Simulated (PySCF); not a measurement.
# H2SO2 (SMILES O=[SH2]=O): FCI/STO-3G

What is the vertical ionisation energy of H2SO2 at FCI/STO-3G? 

The results are computed with PySCF 2.14.0.

### Step 1. The system as given

H2SO2 has 5 atoms, charge 0, and is taken as a singlet. As SMILES, `O=[SH2]=O`. The shape is that of a GFN2-xTB optimisation.

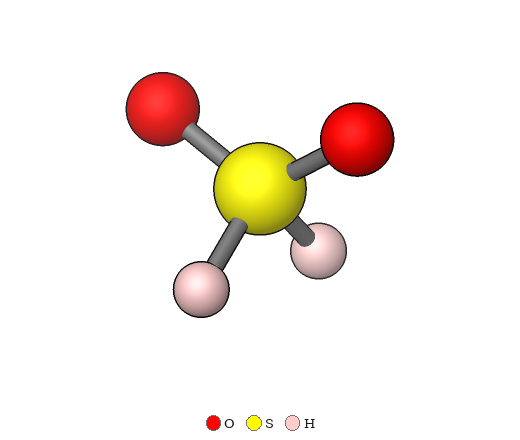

The structure, seen from a chosen angle (oxygen red, sulfur yellow, hydrogen pink).

### Step 2. The energy at FCI/STO-3G

Contents of calc.py:

```python
from pyscf import gto, scf, mcscf
from pyscf import fci

mol = gto.Mole()
mol.atom = '''
O     -0.986390     0.275820     1.043450
S      0.013430    -0.014140     0.070290
O      1.269430    -0.576280     0.440760
H     -0.558620    -0.842170    -0.901330
H      0.262150     1.156770    -0.653170
'''
mol.max_memory = 1860
mol.spin = 0
mol.verbose = 4
mol.basis = 'sto-3g'
mol.build()

mf = scf.RHF(mol)
mf.conv_tol = 1e-10
mf.kernel()
if not mf.converged:
    mf = mf.newton().run(mf.mo_coeff, mf.mo_occ)

cas = mcscf.CASCI(mf, mf.mo_coeff.shape[-1] - 7, (mol.nelec[0] - 7, mol.nelec[1] - 7))  # full CI above the frozen core
cas.fcisolver = fci.direct_spin0.FCI(mol)  # even spin states alone
cas.kernel()
print('<S^2> = %.4f' % cas.fcisolver.spin_square(cas.ci, cas.ncas, cas.nelecas)[0])
e_final = cas.e_tot
print('E(%s) = %.9f' % ('FCI', e_final))
```

Started as:

```console
$ OMP_NUM_THREADS=1 python calc.py
```

The log of the run:

```text
PySCF version 2.14.0

[INPUT] num. atoms = 5
[INPUT] num. electrons = 34
[INPUT] charge = 0
[INPUT] spin (= nelec alpha-beta = 2S) = 0
[INPUT] symmetry False subgroup None
[INPUT] Mole.unit = angstrom
[INPUT] Symbol           X                Y                Z      unit          X                Y                Z       unit  Magmom
[INPUT]  1 O     -0.986390000000   0.275820000000   1.043450000000 AA   -1.864006952010   0.521224259678   1.971834724677 Bohr   0.0
[INPUT]  2 S      0.013430000000  -0.014140000000   0.070290000000 AA    0.025379021853  -0.026720727401   0.132828849296 Bohr   0.0
[INPUT]  3 O      1.269430000000  -0.576280000000   0.440760000000 AA    2.398875034307  -1.089011371064   0.832915686663 Bohr   0.0
[INPUT]  4 H     -0.558620000000  -0.842170000000  -0.901330000000 AA   -1.055638807705  -1.591470650325  -1.703266847854 Bohr   0.0
[INPUT]  5 H      0.262150000000   1.156770000000  -0.653170000000 AA    0.495391703555   2.185978489113  -1.234312412782 Bohr   0.0

nuclear repulsion = 128.453435782629
number of shells = 13
number of NR pGTOs = 63
number of NR cGTOs = 21
basis = sto-3g
ecp = {}

******** <class 'pyscf.scf.hf.RHF'> ********
method = RHF
initial guess = minao
damping factor = 0
level_shift factor = 0
DIIS = <class 'pyscf.scf.diis.CDIIS'>
diis_start_cycle = 1
diis_space = 8
diis_damp = 0
SCF conv_tol = 1e-10
SCF conv_tol_grad = None
SCF max_cycles = 50
direct_scf = True
direct_scf_tol = 1e-13
Set gradient conv threshold to 1e-05
Initial guess from minao.
init E= -542.755012136179
  HOMO = -0.323937251760885  LUMO = 0.274476549712524  gap/eV = 16.28367
cycle= 1 E= -541.296882163976  delta_E= 1.46  |g|= 0.78  |ddm|=  3.2
  HOMO = -0.143714812382751  LUMO = 0.240699758348445  gap/eV = 10.46045
cycle= 2 E= -541.513498088611  delta_E= -0.217  |g|= 0.333  |ddm|= 2.17
  HOMO = -0.297715973416381  LUMO = 0.332881701493908  gap/eV = 17.15944
cycle= 3 E= -541.556226839694  delta_E= -0.0427  |g|= 0.0556  |ddm|= 0.657
  HOMO = -0.293954590522281  LUMO = 0.339869176066401  gap/eV = 17.24722
cycle= 4 E= -541.55879154608  delta_E= -0.00256  |g|= 0.0132  |ddm|= 0.198
  HOMO = -0.29760478751423  LUMO = 0.339109362476421  gap/eV = 17.32587
cycle= 5 E= -541.558974948568  delta_E= -0.000183  |g|= 0.00155  |ddm|= 0.0634
  HOMO = -0.2970251971404  LUMO = 0.338898945626911  gap/eV = 17.30438
cycle= 6 E= -541.55897691852  delta_E= -1.97e-06  |g|= 0.000288  |ddm|= 0.00662
  HOMO = -0.297135804664281  LUMO = 0.338928386211008  gap/eV = 17.30819
cycle= 7 E= -541.558976991653  delta_E= -7.31e-08  |g|= 0.000107  |ddm|= 0.000984
  HOMO = -0.297166440421383  LUMO = 0.338940076997737  gap/eV = 17.30934
cycle= 8 E= -541.558977004715  delta_E= -1.31e-08  |g|= 1.4e-05  |ddm|= 0.000563
  HOMO = -0.297166156260789  LUMO = 0.338940585053018  gap/eV = 17.30935
cycle= 9 E= -541.558977004907  delta_E= -1.92e-10  |g|= 1.42e-06  |ddm|= 6.66e-05
  HOMO = -0.297166593571506  LUMO = 0.338940566027729  gap/eV = 17.30936
cycle= 10 E= -541.558977004909  delta_E= -2.39e-12  |g|= 1.56e-07  |ddm|= 5.09e-06
  HOMO = -0.29716654469416  LUMO = 0.338940554714703  gap/eV = 17.30936
Extra cycle  E= -541.558977004909  delta_E= 2.27e-13  |g|= 5.76e-08  |ddm|= 3.44e-07
converged SCF energy = -541.558977004909

******** <class 'pyscf.mcscf.casci.CASCI'> ********
CAS (10e+10e, 14o), ncore = 7, nvir = 0
natorb = False
canonicalization = True
sorting_mo_energy = False
******** <class 'pyscf.fci.direct_spin0.FCISolver'> ********
max. cycles = 100
conv_tol = 1e-10
davidson only = False
linear dependence = 1e-14
level shift = 0.001
max iter space = 12
nroots = 1
pspace_size = 400
spin = None
Density matrix diagonal elements [1.99530781 1.99337697 1.98745171 1.98042929 1.98392405 1.97444318
 1.96931746 1.93548206 1.93458863 1.95817809 0.08573967 0.093244
 0.0636073  0.04490978]
CASCI converged
CASCI E = -541.724486954464  E(CI) = -86.1509535720240  S^2 = 0.0000000
<S^2> = 0.0000
E(FCI) = -541.724486954
```

It took 15 s on 1 thread of Intel Xeon Platinum 8259CL at 2.50GHz (Skylake/Cascade Lake), shared host; peak memory 0.34 GiB.

### Step 3. The doublet cation, same level

Contents of job.py:

```python
from pyscf import gto, mcscf

mol = gto.M(
    atom=[
    ('O', (-0.986390, 0.275820, 1.043450)),
    ('S', (0.013430, -0.014140, 0.070290)),
    ('O', (1.269430, -0.576280, 0.440760)),
    ('H', (-0.558620, -0.842170, -0.901330)),
    ('H', (0.262150, 1.156770, -0.653170)),
],
    spin=1,
    max_memory=1860,
    verbose=4,
    basis='sto-3g',
    charge=1,
)

calc0 = mol.ROHF()
calc0.conv_tol = 1e-10
calc0.kernel()
if not calc0.converged:
    calc0 = calc0.newton().run(calc0.mo_coeff, calc0.mo_occ)

cas = mcscf.CASCI(calc0, calc0.mo_coeff.shape[-1] - 7, (mol.nelec[0] - 7, mol.nelec[1] - 7))  # full CI above the frozen core
cas.fix_spin_(ss=0.75)
cas.kernel()
energy = cas.e_tot
print('Final energy', energy)
```

Started as:

```console
$ OMP_NUM_THREADS=1 python job.py
```

The log of the run:

```text
PySCF version 2.14.0

[INPUT] num. atoms = 5
[INPUT] num. electrons = 33
[INPUT] charge = 1
[INPUT] spin (= nelec alpha-beta = 2S) = 1
[INPUT] symmetry False subgroup None
[INPUT] Mole.unit = angstrom
[INPUT] Symbol           X                Y                Z      unit          X                Y                Z       unit  Magmom
[INPUT]  1 O     -0.986390000000   0.275820000000   1.043450000000 AA   -1.864006952010   0.521224259678   1.971834724677 Bohr   0.0
[INPUT]  2 S      0.013430000000  -0.014140000000   0.070290000000 AA    0.025379021853  -0.026720727401   0.132828849296 Bohr   0.0
[INPUT]  3 O      1.269430000000  -0.576280000000   0.440760000000 AA    2.398875034307  -1.089011371064   0.832915686663 Bohr   0.0
[INPUT]  4 H     -0.558620000000  -0.842170000000  -0.901330000000 AA   -1.055638807705  -1.591470650325  -1.703266847854 Bohr   0.0
[INPUT]  5 H      0.262150000000   1.156770000000  -0.653170000000 AA    0.495391703555   2.185978489113  -1.234312412782 Bohr   0.0

nuclear repulsion = 128.453435782629
number of shells = 13
number of NR pGTOs = 63
number of NR cGTOs = 21
basis = sto-3g
ecp = {}

******** <class 'pyscf.scf.rohf.ROHF'> ********
method = ROHF
initial guess = minao
damping factor = 0
level_shift factor = 0
DIIS = <class 'pyscf.scf.diis.CDIIS'>
diis_start_cycle = 1
diis_space = 8
diis_damp = 0
SCF conv_tol = 1e-10
SCF conv_tol_grad = None
SCF max_cycles = 50
direct_scf = True
direct_scf_tol = 1e-13
num. doubly occ = 16  num. singly occ = 1
Set gradient conv threshold to 1e-05
init E= -542.755012136179
  HOMO = -0.323937251760885  LUMO = 0.274476549712522  gap/eV = 16.28367
cycle= 1 E= -541.004828888682  delta_E= 1.75  |g|= 0.757  |ddm|= 2.27
  HOMO = -0.442705563740722  LUMO = -0.0871132161824257  gap/eV = 9.67616
cycle= 2 E= -541.211801254925  delta_E= -0.207  |g|= 0.323  |ddm|=  1.4
  HOMO = -0.497608736283864  LUMO = 0.0172863516522114  gap/eV = 14.01101
cycle= 3 E= -541.263070426945  delta_E= -0.0513  |g|= 0.0518  |ddm|= 0.507
  HOMO = -0.484029042280998  LUMO = 0.0211668395013125  gap/eV = 13.74708
cycle= 4 E= -541.266433205316  delta_E= -0.00336  |g|= 0.017  |ddm|= 0.134
  HOMO = -0.487625269493863  LUMO = 0.0240510481539767  gap/eV = 13.92342
cycle= 5 E= -541.266892705393  delta_E= -0.00046  |g|= 0.00201  |ddm|= 0.074
  HOMO = -0.486913819097798  LUMO = 0.0237783731017045  gap/eV = 13.89664
cycle= 6 E= -541.266895587573  delta_E= -2.88e-06  |g|= 0.00158  |ddm|= 0.00444
  HOMO = -0.486935156530237  LUMO = 0.0237756396784251  gap/eV = 13.89715
cycle= 7 E= -541.266896662959  delta_E= -1.08e-06  |g|= 0.00152  |ddm|= 0.00114
  HOMO = -0.4869425585168  LUMO = 0.0237752345757926  gap/eV = 13.89734
cycle= 8 E= -541.266899679167  delta_E= -3.02e-06  |g|= 0.00274  |ddm|= 0.00322
  HOMO = -0.487014146155465  LUMO = 0.0237699418451106  gap/eV = 13.89914
cycle= 9 E= -541.266894595252  delta_E= 5.08e-06  |g|= 0.00018  |ddm|= 0.0081
  HOMO = -0.487015166868107  LUMO = 0.0237682661178999  gap/eV = 13.89913
cycle= 10 E= -541.266894620176  delta_E= -2.49e-08  |g|= 6.01e-05  |ddm|= 0.000672
  HOMO = -0.487015541799469  LUMO = 0.0237689965784522  gap/eV = 13.89916
cycle= 11 E= -541.266894645397  delta_E= -2.52e-08  |g|= 6.76e-05  |ddm|= 0.00036
  HOMO = -0.487016269231856  LUMO = 0.0237701678529124  gap/eV = 13.89921
cycle= 12 E= -541.266894575113  delta_E= 7.03e-08  |g|= 3.79e-05  |ddm|= 0.00127
  HOMO = -0.487014514136441  LUMO = 0.0237690055987643  gap/eV = 13.89913
cycle= 13 E= -541.266894563327  delta_E= 1.18e-08  |g|= 2.94e-05  |ddm|= 0.000711
  HOMO = -0.487014941614682  LUMO = 0.0237689355062389  gap/eV = 13.89914
cycle= 14 E= -541.266894566817  delta_E= -3.49e-09  |g|= 3.09e-05  |ddm|= 0.000106
  HOMO = -0.487014854399303  LUMO = 0.0237696340113628  gap/eV = 13.89915
cycle= 15 E= -541.266894550621  delta_E= 1.62e-08  |g|= 2.26e-05  |ddm|= 0.000567
  HOMO = -0.48701487977294  LUMO = 0.0237696771641764  gap/eV = 13.89916
cycle= 16 E= -541.266894535466  delta_E= 1.52e-08  |g|= 6.58e-06  |ddm|= 0.00124
  HOMO = -0.48701548916569  LUMO = 0.0237698147701353  gap/eV = 13.89918
cycle= 17 E= -541.266894535407  delta_E= 5.89e-11  |g|= 7.08e-07  |ddm|= 6.55e-05
  HOMO = -0.487015472998992  LUMO = 0.0237696994093882  gap/eV = 13.89917
Extra cycle  E= -541.266894535409  delta_E= -2.05e-12  |g|= 1.49e-06  |ddm|= 3.23e-06
converged SCF energy = -541.266894535409

******** <class 'pyscf.mcscf.casci.CASCI'> ********
CAS (10e+9e, 14o), ncore = 7, nvir = 0
natorb = False
canonicalization = True
sorting_mo_energy = False
******** <class 'pyscf.fci.addons.SpinPenaltyFCISolver'> ********
max. cycles = 200
conv_tol = 1e-08
davidson only = True
linear dependence = 1e-12
level shift = 0.001
max iter space = 12
nroots = 1
pspace_size = 400
spin = None
Density matrix diagonal elements [1.99460467 1.99233856 1.9853561  1.97620441 1.95013965 1.9589117
 1.89689232 1.04832694 1.96999984 1.95664185 0.06178068 0.07816206
 0.08236299 0.04827824]
CASCI converged
CASCI E = -541.505892193492  E(CI) = -85.9316111856226  S^2 = 0.7500000
Final energy -541.5058921934924
```

Run time: 50 s. Hardware: 1 thread of Intel Xeon Platinum 8259CL at 2.50GHz (Skylake/Cascade Lake), shared host; peak memory 0.55 GiB.

### Step 4. What came out

Level: FCI/STO-3G, 7 core orbitals frozen.

| quantity | value |
| --- | --- |
| singlet H2SO2: total energy | -541.72449 Eh |
| singlet H2SO2: dipole moment (Hartree–Fock density) | 3.51 D |
| singlet H2SO2: HOMO energy (Hartree–Fock orbitals) | -8.09 eV |
| singlet H2SO2: LUMO energy (Hartree–Fock orbitals) | 9.22 eV |
| singlet H2SO2: HOMO–LUMO gap (Hartree–Fock orbitals) | 17.31 eV |
| singlet H2SO2: correlation energy (7 core orbitals frozen) | -165.5 mEh |
| doublet cation: total energy | -541.50589 Eh |
| doublet cation: correlation energy (7 core orbitals frozen) | -239.0 mEh |
| vertical ionisation energy (to the doublet cation) | 5.948 eV |

**Reading.** Removing an electron at fixed nuclei costs 5.95 eV (137 kcal/mol). In a minimal basis such a difference can be off by several eV, whatever the method. Mulliken charges (doublet cation) of the mean-field density run from -0.31 on O1 to +1.18 on S2.
